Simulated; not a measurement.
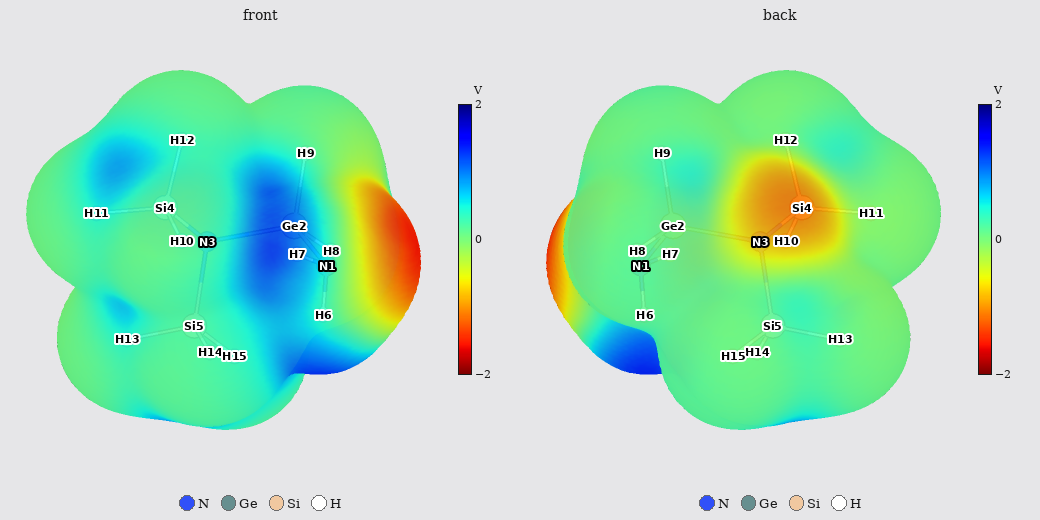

*GeH10N2Si2 (SMILES [NH2][GeH2][N]([SiH3])[SiH3]). The molecular electrostatic potential painted on the density surface at 0.001 e/bohr³, seen from the front and from behind; red is negative and blue positive.*

Not at a stationary point (largest force 1.3 eV/Å).

Theory: SCF PBE0, Gaussian basis.

The calculation's input:

```
crystal:
  periodic: [false, false, false]
  atoms:
    - { symbol: "N", position_ang: [-1.8942, -0.0557, -1.1342] }
    - { symbol: Ge, position_ang: [-1.017, -1.2326, 0.0213] }
    - { symbol: "N", position_ang: [0.6212, -0.5461, 0.6122] }
    - { symbol: Si, position_ang: [0.3037, 0.9367, 1.5691] }
    - { symbol: Si, position_ang: [1.5985, -0.0885, -0.8195] }
    - { symbol: H, position_ang: [-1.3062, 0.0356, -1.9919] }
    - { symbol: H, position_ang: [-1.9175, 0.8799, -0.6728] }
    - { symbol: H, position_ang: [-0.7678, -2.5722, -0.7173] }
    - { symbol: H, position_ang: [-1.9247, -1.5122, 1.2463] }
    - { symbol: H, position_ang: [-0.2458, 2.0012, 0.7157] }
    - { symbol: H, position_ang: [1.5627, 1.4104, 2.1632] }
    - { symbol: H, position_ang: [-0.6463, 0.6341, 2.6502] }
    - { symbol: H, position_ang: [2.9368, 0.3351, -0.3811] }
    - { symbol: H, position_ang: [0.9618, 1.0211, -1.5461] }
    - { symbol: H, position_ang: [1.7347, -1.2469, -1.7152] }
basis:
  gaussian:
    orbitals: "6-31G*"
hamiltonian:
  xc: pbe0
output:
  orbitals: {}
  forces: true
```

Launched as:

```sh
python run_energy.py
```

Question: Which sites attract a positive test charge, and which a negative one?

Answer: A positive charge is drawn to the negative regions and a negative charge to the positive ones. The most negative region (about −1.5 V) lies over N1, the most positive (about +1.3 V) over H6 and H7. N1 is a likely acceptor of a hydrogen bond.

Cost: the run behind this (15 atoms in its input) took 9.2 s of wall time on one thread of Arm Neoverse V2. The host was shared, and the program was a development build.
